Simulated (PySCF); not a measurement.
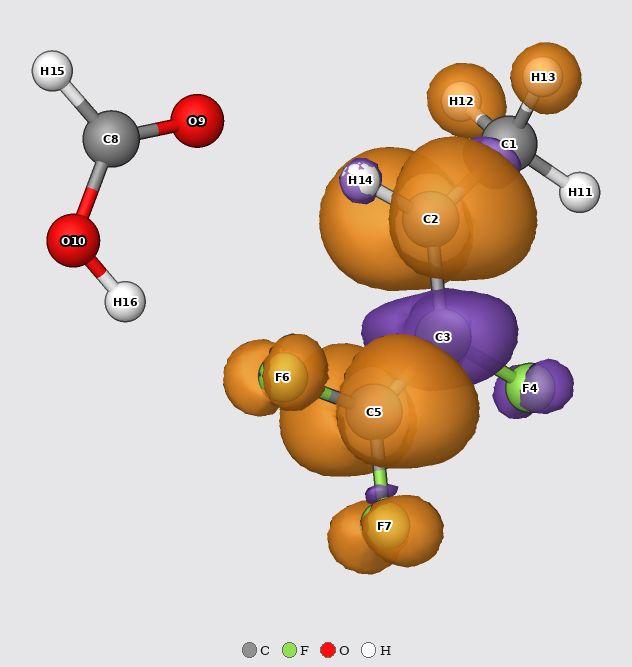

C5H6F3O2 (doublet). Isosurfaces of the spin density at +0.02 (orange) and −0.02 e/Å³ (purple), seen at a tilt.

Geometry: GFN2-xTB; at this geometry the atoms fall into two loosely joined parts.

The calculation used PySCF 2.14.0, density-fitted response routines, UKS B3LYP, pcH-1 on C F H O, non-relativistic, mean-field spin-orbit, GIAO.

```xyz
16

C    -0.1446    2.5844    0.4791
C     0.2471    1.1874    0.1991
C     1.4959    0.8338   -0.2530
F     2.4265    1.7968   -0.4570
C     1.9300   -0.4454   -0.5245
F     1.1446   -1.5231   -0.3913
F     3.1297   -0.7855   -0.9782
C    -2.1546   -2.4273    0.1224
O    -1.9122   -1.2674    0.2841
O    -1.3170   -3.3343   -0.3295
H     0.6927    3.2665    0.3630
H    -0.9485    2.8873   -0.1930
H    -0.5395    2.6592    1.4933
H    -0.4833    0.4088    0.3481
H    -3.1311   -2.8867    0.3432
H    -0.4434   -2.9454   -0.5172
```

**Which atoms carry the spin?**

The unpaired spin (1 electron) lies mostly on C2 (about 0.4), C5 (about 0.4) and F7 (about 0.1), in electrons by Hirshfeld's partition.

The PySCF run behind this (16 atoms in its input) took 2 min of wall time on one thread of Arm Neoverse V2, with a peak memory of 1.1 GiB. The host was shared with other jobs, which can slow a run.
